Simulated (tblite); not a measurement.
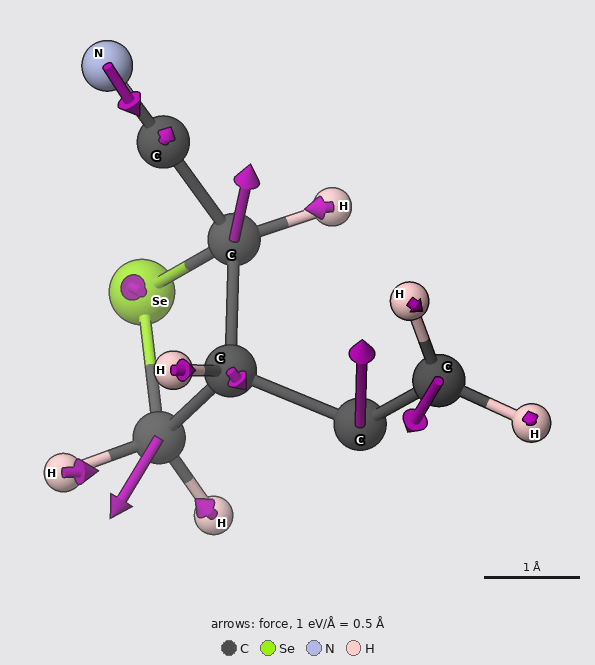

Starting geometry of C6H6NSe (multiplicity 2) with the computed forces as purple arrows. Style: ball-and-stick. Shown at a tilt.

The calculation used tblite 0.8.0, GFN2-xTB geometry optimisation, gas phase. 

What follows when this structure is relaxed?

It isn't relaxed: the largest force vector, on a C atom, is 2.79 eV/Å. The final displacements have little in common with the starting forces (cosine between the two patterns 0.20). The largest move after the best rigid fit is that of an H atom, 1.00 Å. Largest moves by element: H 1.00 Å, C 0.62 Å, Se 0.32 Å, N 0.29 Å. Some distances before and after: C–Se 1.944 → 2.016 Å, C–C 1.494 → 1.433 Å, C–Se 1.935 → 1.988 Å, C–C 1.467 → 1.419 Å. Bond angles that change, for instance: C–C–C 122.9° → 148.4°, H–C–H 120.0° → 113.8°, Se–C–C 110.9° → 116.1°. Groups turn about C–C by about 55°. After 89 geometry steps the energy has fallen by 48.9 kJ/mol. Cost: 0.5 s on 1 thread of AMD EPYC 9R45 96-Core Processor (shared host).
